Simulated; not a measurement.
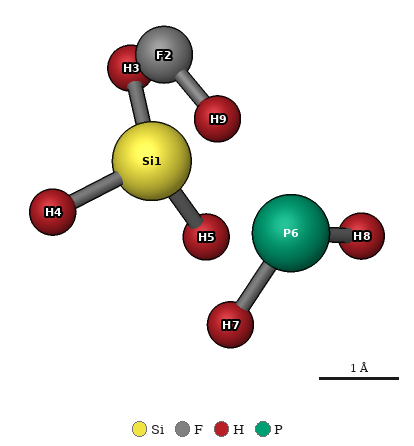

**Figure 1.** The input geometry (ball-and-stick view, seen at a tilt; atoms are numbered from 1 in the order of the input). Bond lengths as drawn: F–H 1.14 Å, H–P 1.43 Å and H–Si 1.50 to 1.51 Å.

## Run report: SiPH₆F, molecular dynamics (part 1 of 3)

- system: SiPH₆F
- method: RKS PBE-D4/def2-SVP

It belongs to a series of runs on one base structure; here: dynamics from the highest image of the converged band. Figures and captions count atoms from 1; the log counts them from 0 in places.

## Input
```yaml
crystal:
  periodic: [false, false, false]
  atoms:
    - { symbol: Si, position_ang: [-0.222108, -0.170014, 0.03084] }
    - { symbol: F, position_ang: [0.103613, 0.83594, 1.681056] }
    - { symbol: H, position_ang: [1.23713, -0.523412, 0.12636] }
    - { symbol: H, position_ang: [-0.475753, 1.006421, -0.85928] }
    - { symbol: H, position_ang: [-0.798422, -1.399896, -0.633348] }
    - { symbol: P, position_ang: [-2.527934, -0.145709, 1.5015] }
    - { symbol: H, position_ang: [-2.981645, 0.057736, 0.158833] }
    - { symbol: H, position_ang: [-2.370833, -1.566778, 1.431164] }
    - { symbol: H, position_ang: [-1.002646, 0.593609, 1.806975] }
basis:
  gaussian: { orbitals: def2-SVP }
hamiltonian:
  xc: pbe
  dispersion: d4
md:
  timestep: 0.5
  n_steps: 200
  ensemble: nve
  temperature: 100.0
  initial_velocities: maxwell_boltzmann
  seed: 11178
```

Command:
```bash
dft run input.yaml --threads 1 --pin off --max-ram 2048MiB --backend cpu --events-out ev --progress --plain --runs-dir out
```

## Output
```
Engine: dft, aarch64-unknown-linux-gnu
Functional definition: PBE
  parameter kappa = 0.804
  parameter beta = 0.06672455060314922
  exchange = pbe_x(kappa = kappa, mu = beta*pi^2/3)
  correlation = pbe_c(beta = beta)
899 factors; their error is unknown
mean field evaluation 1: about -19958.9772 eV, gradient 2.7e1 eV
mean field evaluation 2: about -19956.7139 eV, gradient 5.0e1 eV
mean field evaluation 4: about -19960.4991 eV, gradient 2.7e0 eV
mean field evaluation 8: about -19960.5307 eV, gradient 5.6e-2 eV
mean field evaluation 16: about -19960.4823 eV, gradient 1.4e-5 eV
mean field -19960.48230815 eV, -733.5341951236 hartree, gradient 1.4e-5 eV, S^2 0.000000; 0 other end points of the search recorded, 0 dependent functions left out
the calculation of the forces begins
reference -19960.48233877 eV, -733.5341962489 hartree; 22, 22 occupied and 58, 58 virtual orbitals, 899 factors
md step     0: t =     0.00 fs  T =   100.0 K  F+E_penalty+E_count = -19960.64870152 eV  E_kin = 0.090482 eV  conserved = -19960.55821952 eV  (25 SCF iters)
these checks for a lower state are left out or cut short: starts, cluster_reference, orbital_swaps, neighbouring_geometries, increment
899 factors; their error is unknown
mean field -19960.48026839 eV, -733.5341201639 hartree, gradient 1.2e-5 eV, S^2 0.000000; 0 other end points of the search recorded, 0 dependent functions left out
the calculation of the forces begins
reference -19960.48029901 eV, -733.5341212890 hartree; 22, 22 occupied and 58, 58 virtual orbitals, 899 factors
md step     1: t =     0.50 fs  T =    97.8 K  F+E_penalty+E_count = -19960.64666417 eV  E_kin = 0.088472 eV  conserved = -19960.55819196 eV  (29 SCF iters)
[... from here on the SCF iterations and repeated set-up lines of each step are left out, up to the last step ...]
md step     2: t =     1.00 fs  T =    91.5 K  F+E_penalty+E_count = -19960.64092733 eV  E_kin = 0.082794 eV  conserved = -19960.55813334 eV  (29 SCF iters)
md step     3: t =     1.50 fs  T =    82.2 K  F+E_penalty+E_count = -19960.63238670 eV  E_kin = 0.074332 eV  conserved = -19960.55805490 eV  (29 SCF iters)
md step     4: t =     2.00 fs  T =    71.1 K  F+E_penalty+E_count = -19960.62225975 eV  E_kin = 0.064290 eV  conserved = -19960.55796948 eV  (29 SCF iters)
md step     5: t =     2.50 fs  T =    59.7 K  F+E_penalty+E_count = -19960.61188322 eV  E_kin = 0.053994 eV  conserved = -19960.55788967 eV  (29 SCF iters)
md step     6: t =     3.00 fs  T =    49.4 K  F+E_penalty+E_count = -19960.60251612 eV  E_kin = 0.044691 eV  conserved = -19960.55782555 eV  (29 SCF iters)
md step     7: t =     3.50 fs  T =    41.3 K  F+E_penalty+E_count = -19960.59517399 eV  E_kin = 0.037389 eV  conserved = -19960.55778453 eV  (22 SCF iters)
md step     8: t =     4.00 fs  T =    36.2 K  F+E_penalty+E_count = -19960.59050792 eV  E_kin = 0.032737 eV  conserved = -19960.55777080 eV  (23 SCF iters)
md step     9: t =     4.50 fs  T =    34.2 K  F+E_penalty+E_count = -19960.58873709 eV  E_kin = 0.030952 eV  conserved = -19960.55778484 eV  (22 SCF iters)
md step    10: t =     5.00 fs  T =    35.2 K  F+E_penalty+E_count = -19960.58963984 eV  E_kin = 0.031816 eV  conserved = -19960.55782380 eV  (22 SCF iters)
md step    11: t =     5.50 fs  T =    38.4 K  F+E_penalty+E_count = -19960.59260075 eV  E_kin = 0.034719 eV  conserved = -19960.55788144 eV  (30 SCF iters)
md step    12: t =     6.00 fs  T =    42.8 K  F+E_penalty+E_count = -19960.59671058 eV  E_kin = 0.038761 eV  conserved = -19960.55794909 eV  (29 SCF iters)
md step    13: t =     6.50 fs  T =    47.4 K  F+E_penalty+E_count = -19960.60090837 eV  E_kin = 0.042892 eV  conserved = -19960.55801604 eV  (29 SCF iters)
md step    14: t =     7.00 fs  T =    50.9 K  F+E_penalty+E_count = -19960.60415302 eV  E_kin = 0.046082 eV  conserved = -19960.55807124 eV  (29 SCF iters)
md step    15: t =     7.50 fs  T =    52.5 K  F+E_penalty+E_count = -19960.60560162 eV  E_kin = 0.047498 eV  conserved = -19960.55810395 eV  (29 SCF iters)
md step    16: t =     8.00 fs  T =    51.6 K  F+E_penalty+E_count = -19960.60477227 eV  E_kin = 0.046665 eV  conserved = -19960.55810715 eV  (29 SCF iters)
md step    17: t =     8.50 fs  T =    48.2 K  F+E_penalty+E_count = -19960.60165563 eV  E_kin = 0.043578 eV  conserved = -19960.55807808 eV  (29 SCF iters)
md step    18: t =     9.00 fs  T =    42.8 K  F+E_penalty+E_count = -19960.59675131 eV  E_kin = 0.038731 eV  conserved = -19960.55802034 eV  (26 SCF iters)
md step    19: t =     9.50 fs  T =    36.5 K  F+E_penalty+E_count = -19960.59100595 eV  E_kin = 0.033062 eV  conserved = -19960.55794389 eV  (29 SCF iters)
md step    20: t =    10.00 fs  T =    30.7 K  F+E_penalty+E_count = -19960.58565257 eV  E_kin = 0.027789 eV  conserved = -19960.55786355 eV  (28 SCF iters)
md step    21: t =    10.50 fs  T =    26.7 K  F+E_penalty+E_count = -19960.58197505 eV  E_kin = 0.024179 eV  conserved = -19960.55779620 eV  (21 SCF iters)
md step    22: t =    11.00 fs  T =    25.7 K  F+E_penalty+E_count = -19960.58104356 eV  E_kin = 0.023287 eV  conserved = -19960.55775665 eV  (21 SCF iters)
md step    23: t =    11.50 fs  T =    28.4 K  F+E_penalty+E_count = -19960.58348277 eV  E_kin = 0.025729 eV  conserved = -19960.55775426 eV  (21 SCF iters)
md step    24: t =    12.00 fs  T =    34.9 K  F+E_penalty+E_count = -19960.58932876 eV  E_kin = 0.031539 eV  conserved = -19960.55779006 eV  (22 SCF iters)
md step    25: t =    12.50 fs  T =    44.4 K  F+E_penalty+E_count = -19960.59801324 eV  E_kin = 0.040156 eV  conserved = -19960.55785675 eV  (28 SCF iters)
md step    26: t =    13.00 fs  T =    55.9 K  F+E_penalty+E_count = -19960.60847818 eV  E_kin = 0.050538 eV  conserved = -19960.55794053 eV  (28 SCF iters)
md step    27: t =    13.50 fs  T =    67.8 K  F+E_penalty+E_count = -19960.61939154 eV  E_kin = 0.061367 eV  conserved = -19960.55802471 eV  (28 SCF iters)
md step    28: t =    14.00 fs  T =    78.8 K  F+E_penalty+E_count = -19960.62940952 eV  E_kin = 0.071316 eV  conserved = -19960.55809339 eV  (27 SCF iters)
md step    29: t =    14.50 fs  T =    87.6 K  F+E_penalty+E_count = -19960.63742460 eV  E_kin = 0.079289 eV  conserved = -19960.55813526 eV  (29 SCF iters)
md step    30: t =    15.00 fs  T =    93.5 K  F+E_penalty+E_count = -19960.64274555 eV  E_kin = 0.084601 eV  conserved = -19960.55814452 eV  (28 SCF iters)
md step    31: t =    15.50 fs  T =    96.2 K  F+E_penalty+E_count = -19960.64518547 eV  E_kin = 0.087061 eV  conserved = -19960.55812409 eV  (29 SCF iters)
md step    32: t =    16.00 fs  T =    96.1 K  F+E_penalty+E_count = -19960.64504190 eV  E_kin = 0.086963 eV  conserved = -19960.55807904 eV  (28 SCF iters)
md step    33: t =    16.50 fs  T =    93.9 K  F+E_penalty+E_count = -19960.64300451 eV  E_kin = 0.084986 eV  conserved = -19960.55801861 eV  (28 SCF iters)
md step    34: t =    17.00 fs  T =    90.7 K  F+E_penalty+E_count = -19960.64000640 eV  E_kin = 0.082052 eV  conserved = -19960.55795394 eV  (28 SCF iters)
md step    35: t =    17.50 fs  T =    87.5 K  F+E_penalty+E_count = -19960.63705462 eV  E_kin = 0.079160 eV  conserved = -19960.55789493 eV  (28 SCF iters)
md step    36: t =    18.00 fs  T =    85.3 K  F+E_penalty+E_count = -19960.63507246 eV  E_kin = 0.077222 eV  conserved = -19960.55784998 eV  (30 SCF iters)
md step    37: t =    18.50 fs  T =    85.0 K  F+E_penalty+E_count = -19960.63477047 eV  E_kin = 0.076947 eV  conserved = -19960.55782390 eV  (29 SCF iters)
md step    38: t =    19.00 fs  T =    87.0 K  F+E_penalty+E_count = -19960.63656534 eV  E_kin = 0.078747 eV  conserved = -19960.55781866 eV  (26 SCF iters)
md step    39: t =    19.50 fs  T =    91.4 K  F+E_penalty+E_count = -19960.64054951 eV  E_kin = 0.082717 eV  conserved = -19960.55783277 eV  (29 SCF iters)
md step    40: t =    20.00 fs  T =    98.0 K  F+E_penalty+E_count = -19960.64651464 eV  E_kin = 0.088653 eV  conserved = -19960.55786196 eV  (29 SCF iters)
md step    41: t =    20.50 fs  T =   106.2 K  F+E_penalty+E_count = -19960.65402169 eV  E_kin = 0.096122 eV  conserved = -19960.55789992 eV  (29 SCF iters)
md step    42: t =    21.00 fs  T =   115.6 K  F+E_penalty+E_count = -19960.66250451 eV  E_kin = 0.104566 eV  conserved = -19960.55793881 eV  (28 SCF iters)
md step    43: t =    21.50 fs  T =   125.3 K  F+E_penalty+E_count = -19960.67139020 eV  E_kin = 0.113418 eV  conserved = -19960.55797185 eV  (29 SCF iters)
md step    44: t =    22.00 fs  T =   135.1 K  F+E_penalty+E_count = -19960.68020914 eV  E_kin = 0.122215 eV  conserved = -19960.55799432 eV  (28 SCF iters)
md step    45: t =    22.50 fs  T =   144.4 K  F+E_penalty+E_count = -19960.68867254 eV  E_kin = 0.130668 eV  conserved = -19960.55800456 eV  (27 SCF iters)
md step    46: t =    23.00 fs  T =   153.3 K  F+E_penalty+E_count = -19960.69670022 eV  E_kin = 0.138695 eV  conserved = -19960.55800529 eV  (27 SCF iters)
md step    47: t =    23.50 fs  T =   161.8 K  F+E_penalty+E_count = -19960.70438959 eV  E_kin = 0.146390 eV  conserved = -19960.55799985 eV  (27 SCF iters)
md step    48: t =    24.00 fs  T =   170.2 K  F+E_penalty+E_count = -19960.71195064 eV  E_kin = 0.153957 eV  conserved = -19960.55799323 eV  (27 SCF iters)
md step    49: t =    24.50 fs  T =   178.6 K  F+E_penalty+E_count = -19960.71962898 eV  E_kin = 0.161642 eV  conserved = -19960.55798744 eV  (27 SCF iters)
md step    50: t =    25.00 fs  T =   187.5 K  F+E_penalty+E_count = -19960.72766773 eV  E_kin = 0.169685 eV  conserved = -19960.55798236 eV  (27 SCF iters)
md step    51: t =    25.50 fs  T =   197.1 K  F+E_penalty+E_count = -19960.73632322 eV  E_kin = 0.178352 eV  conserved = -19960.55797121 eV  (27 SCF iters)
md step    52: t =    26.00 fs  T =   207.8 K  F+E_penalty+E_count = -19960.74594786 eV  E_kin = 0.188001 eV  conserved = -19960.55794672 eV  (27 SCF iters)
md step    53: t =    26.50 fs  T =   220.1 K  F+E_penalty+E_count = -19960.75708767 eV  E_kin = 0.199183 eV  conserved = -19960.55790459 eV  (27 SCF iters)
md step    54: t =    27.00 fs  T =   235.1 K  F+E_penalty+E_count = -19960.77053420 eV  E_kin = 0.212686 eV  conserved = -19960.55784780 eV  (27 SCF iters)
md step    55: t =    27.50 fs  T =   253.6 K  F+E_penalty+E_count = -19960.78726909 eV  E_kin = 0.229481 eV  conserved = -19960.55778829 eV  (27 SCF iters)
md step    56: t =    28.00 fs  T =   276.9 K  F+E_penalty+E_count = -19960.80827907 eV  E_kin = 0.250535 eV  conserved = -19960.55774423 eV  (27 SCF iters)
md step    57: t =    28.50 fs  T =   305.6 K  F+E_penalty+E_count = -19960.83428120 eV  E_kin = 0.276547 eV  conserved = -19960.55773393 eV  (26 SCF iters)
md step    58: t =    29.00 fs  T =   340.0 K  F+E_penalty+E_count = -19960.86545034 eV  E_kin = 0.307682 eV  conserved = -19960.55776858 eV  (27 SCF iters)
md step    59: t =    29.50 fs  T =   379.5 K  F+E_penalty+E_count = -19960.90125816 eV  E_kin = 0.343412 eV  conserved = -19960.55784641 eV  (27 SCF iters)
md step    60: t =    30.00 fs  T =   422.8 K  F+E_penalty+E_count = -19960.94050259 eV  E_kin = 0.382549 eV  conserved = -19960.55795322 eV  (27 SCF iters)
md step    61: t =    30.50 fs  T =   468.0 K  F+E_penalty+E_count = -19960.98152987 eV  E_kin = 0.423464 eV  conserved = -19960.55806619 eV  (28 SCF iters, 3 dispersion substeps)
md step    62: t =    31.00 fs  T =   513.3 K  F+E_penalty+E_count = -19961.02258299 eV  E_kin = 0.464422 eV  conserved = -19960.55816142 eV  (27 SCF iters, 3 dispersion substeps)
md step    63: t =    31.50 fs  T =   557.0 K  F+E_penalty+E_count = -19961.06216670 eV  E_kin = 0.503945 eV  conserved = -19960.55822208 eV  (27 SCF iters, 3 dispersion substeps)
md step    64: t =    32.00 fs  T =   598.0 K  F+E_penalty+E_count = -19961.09932205 eV  E_kin = 0.541082 eV  conserved = -19960.55824048 eV  (27 SCF iters, 3 dispersion substeps)
md step    65: t =    32.50 fs  T =   636.1 K  F+E_penalty+E_count = -19961.13375647 eV  E_kin = 0.575539 eV  conserved = -19960.55821723 eV  (27 SCF iters, 3 dispersion substeps)
md step    66: t =    33.00 fs  T =   671.6 K  F+E_penalty+E_count = -19961.16582834 eV  E_kin = 0.607667 eV  conserved = -19960.55816153 eV  (27 SCF iters, 3 dispersion substeps)
md step    67: t =    33.50 fs  T =   705.5 K  F+E_penalty+E_count = -19961.19641383 eV  E_kin = 0.638328 eV  conserved = -19960.55808601 eV  (27 SCF iters, 3 dispersion substeps)
md step    68: t =    34.00 fs  T =   739.1 K  F+E_penalty+E_count = -19961.22671436 eV  E_kin = 0.668711 eV  conserved = -19960.55800364 eV  (27 SCF iters, 3 dispersion substeps)
md step    69: t =    34.50 fs  T =   773.8 K  F+E_penalty+E_count = -19961.25805026 eV  E_kin = 0.700123 eV  conserved = -19960.55792697 eV  (27 SCF iters, 3 dispersion substeps)
md step    70: t =    35.00 fs  T =   811.0 K  F+E_penalty+E_count = -19961.29166676 eV  E_kin = 0.733801 eV  conserved = -19960.55786583 eV  (27 SCF iters, 3 dispersion substeps)
md step    71: t =    35.50 fs  T =   851.8 K  F+E_penalty+E_count = -19961.32856989 eV  E_kin = 0.770741 eV  conserved = -19960.55782890 eV  (27 SCF iters, 3 dispersion substeps)
md step    72: t =    36.00 fs  T =   896.9 K  F+E_penalty+E_count = -19961.36938652 eV  E_kin = 0.811563 eV  conserved = -19960.55782370 eV  (27 SCF iters, 3 dispersion substeps)
md step    73: t =    36.50 fs  T =   946.5 K  F+E_penalty+E_count = -19961.41424607 eV  E_kin = 0.856389 eV  conserved = -19960.55785685 eV  (27 SCF iters, 3 dispersion substeps)
md step    74: t =    37.00 fs  T =   999.9 K  F+E_penalty+E_count = -19961.46268380 eV  E_kin = 0.904752 eV  conserved = -19960.55793193 eV  (27 SCF iters, 3 dispersion substeps)
md step    75: t =    37.50 fs  T =  1056.1 K  F+E_penalty+E_count = -19961.51358720 eV  E_kin = 0.955538 eV  conserved = -19960.55804893 eV  (27 SCF iters, 3 dispersion substeps)
md step    76: t =    38.00 fs  T =  1112.9 K  F+E_penalty+E_count = -19961.56521511 eV  E_kin = 1.007016 eV  conserved = -19960.55819881 eV  (27 SCF iters, 3 dispersion substeps)
md step    77: t =    38.50 fs  T =  1168.2 K  F+E_penalty+E_count = -19961.61534611 eV  E_kin = 1.056983 eV  conserved = -19960.55836300 eV  (25 SCF iters, 3 dispersion substeps)
md step    78: t =    39.00 fs  T =  1219.1 K  F+E_penalty+E_count = -19961.66158508 eV  E_kin = 1.103075 eV  conserved = -19960.55851031 eV  (27 SCF iters, 3 dispersion substeps)
md step    79: t =    39.50 fs  T =  1263.5 K  F+E_penalty+E_count = -19961.70183489 eV  E_kin = 1.143230 eV  conserved = -19960.55860510 eV  (27 SCF iters, 3 dispersion substeps)
md step    80: t =    40.00 fs  T =  1300.0 K  F+E_penalty+E_count = -19961.73484072 eV  E_kin = 1.176225 eV  conserved = -19960.55861602 eV  (27 SCF iters, 3 dispersion substeps)
md step    81: t =    40.50 fs  T =  1328.6 K  F+E_penalty+E_count = -19961.76064975 eV  E_kin = 1.202119 eV  conserved = -19960.55853089 eV  (27 SCF iters, 3 dispersion substeps)
md step    82: t =    41.00 fs  T =  1351.0 K  F+E_penalty+E_count = -19961.78077130 eV  E_kin = 1.222403 eV  conserved = -19960.55836794 eV  (27 SCF iters, 3 dispersion substeps)
md step    83: t =    41.50 fs  T =  1370.1 K  F+E_penalty+E_count = -19961.79787493 eV  E_kin = 1.239698 eV  conserved = -19960.55817672 eV  (27 SCF iters, 3 dispersion substeps)
md step    84: t =    42.00 fs  T =  1389.2 K  F+E_penalty+E_count = -19961.81502762 eV  E_kin = 1.257005 eV  conserved = -19960.55802254 eV  (27 SCF iters, 3 dispersion substeps)
md step    85: t =    42.50 fs  T =  1411.0 K  F+E_penalty+E_count = -19961.83470438 eV  E_kin = 1.276744 eV  conserved = -19960.55796075 eV  (27 SCF iters, 3 dispersion substeps)
md step    86: t =    43.00 fs  T =  1436.7 K  F+E_penalty+E_count = -19961.85795895 eV  E_kin = 1.299948 eV  conserved = -19960.55801092 eV  (26 SCF iters, 3 dispersion substeps)
md step    87: t =    43.50 fs  T =  1465.4 K  F+E_penalty+E_count = -19961.88411356 eV  E_kin = 1.325961 eV  conserved = -19960.55815292 eV  (27 SCF iters, 3 dispersion substeps)
md step    88: t =    44.00 fs  T =  1495.0 K  F+E_penalty+E_count = -19961.91106932 eV  E_kin = 1.352734 eV  conserved = -19960.55833555 eV  (27 SCF iters, 3 dispersion substeps)
md step    89: t =    44.50 fs  T =  1522.5 K  F+E_penalty+E_count = -19961.93607470 eV  E_kin = 1.377574 eV  conserved = -19960.55850107 eV  (27 SCF iters, 3 dispersion substeps)
md step    90: t =    45.00 fs  T =  1545.1 K  F+E_penalty+E_count = -19961.95660644 eV  E_kin = 1.398001 eV  conserved = -19960.55860563 eV  (27 SCF iters, 3 dispersion substeps)
md step    91: t =    45.50 fs  T =  1561.0 K  F+E_penalty+E_count = -19961.97105293 eV  E_kin = 1.412424 eV  conserved = -19960.55862925 eV  (27 SCF iters, 3 dispersion substeps)
md step    92: t =    46.00 fs  T =  1569.9 K  F+E_penalty+E_count = -19961.97904029 eV  E_kin = 1.420465 eV  conserved = -19960.55857498 eV  (27 SCF iters, 3 dispersion substeps)
md step    93: t =    46.50 fs  T =  1572.6 K  F+E_penalty+E_count = -19961.98140492 eV  E_kin = 1.422944 eV  conserved = -19960.55846084 eV  (27 SCF iters, 3 dispersion substeps)
md step    94: t =    47.00 fs  T =  1571.1 K  F+E_penalty+E_count = -19961.97992102 eV  E_kin = 1.421608 eV  conserved = -19960.55831337 eV  (27 SCF iters, 3 dispersion substeps)
md step    95: t =    47.50 fs  T =  1568.0 K  F+E_penalty+E_count = -19961.97690679 eV  E_kin = 1.418749 eV  conserved = -19960.55815784 eV  (27 SCF iters, 3 dispersion substeps)
md step    96: t =    48.00 fs  T =  1565.9 K  F+E_penalty+E_count = -19961.97482741 eV  E_kin = 1.416813 eV  conserved = -19960.55801413 eV  (25 SCF iters, 3 dispersion substeps)
md step    97: t =    48.50 fs  T =  1567.2 K  F+E_penalty+E_count = -19961.97596237 eV  E_kin = 1.418065 eV  conserved = -19960.55789746 eV  (27 SCF iters, 3 dispersion substeps)
md step    98: t =    49.00 fs  T =  1574.2 K  F+E_penalty+E_count = -19961.98216045 eV  E_kin = 1.424343 eV  conserved = -19960.55781741 eV  (27 SCF iters, 3 dispersion substeps)
md step    99: t =    49.50 fs  T =  1588.1 K  F+E_penalty+E_count = -19961.99468582 eV  E_kin = 1.436909 eV  conserved = -19960.55777709 eV  (27 SCF iters, 3 dispersion substeps)
md step   100: t =    50.00 fs  T =  1609.6 K  F+E_penalty+E_count = -19962.01414527 eV  E_kin = 1.456367 eV  conserved = -19960.55777813 eV  (27 SCF iters, 3 dispersion substeps)
md step   101: t =    50.50 fs  T =  1638.6 K  F+E_penalty+E_count = -19962.04046581 eV  E_kin = 1.482646 eV  conserved = -19960.55781971 eV  (27 SCF iters, 3 dispersion substeps)
md step   102: t =    51.00 fs  T =  1674.4 K  F+E_penalty+E_count = -19962.07291423 eV  E_kin = 1.515016 eV  conserved = -19960.55789826 eV  (27 SCF iters, 3 dispersion substeps)
md step   103: t =    51.50 fs  T =  1715.4 K  F+E_penalty+E_count = -19962.11015553 eV  E_kin = 1.552147 eV  conserved = -19960.55800811 eV  (27 SCF iters, 3 dispersion substeps)
md step   104: t =    52.00 fs  T =  1759.7 K  F+E_penalty+E_count = -19962.15035620 eV  E_kin = 1.592217 eV  conserved = -19960.55813909 eV  (27 SCF iters, 3 dispersion substeps)
md step   105: t =    52.50 fs  T =  1804.9 K  F+E_penalty+E_count = -19962.19135564 eV  E_kin = 1.633080 eV  conserved = -19960.55827582 eV  (27 SCF iters, 3 dispersion substeps)
md step   106: t =    53.00 fs  T =  1848.5 K  F+E_penalty+E_count = -19962.23091838 eV  E_kin = 1.672520 eV  conserved = -19960.55839803 eV  (28 SCF iters, 3 dispersion substeps)
md step   107: t =    53.50 fs  T =  1888.3 K  F+E_penalty+E_count = -19962.26705826 eV  E_kin = 1.708575 eV  conserved = -19960.55848279 eV  (26 SCF iters, 3 dispersion substeps)
md step   108: t =    54.00 fs  T =  1922.9 K  F+E_penalty+E_count = -19962.29838641 eV  E_kin = 1.739874 eV  conserved = -19960.55851214 eV  (28 SCF iters, 3 dispersion substeps)
```

Run time: the PBE-D4/def2-SVP dynamics run behind this (9 atoms in its input) took 6.4 min of wall time on one thread of Arm Neoverse V2, with a peak memory of 0.16 GiB. The host was shared, and the program was a development build.
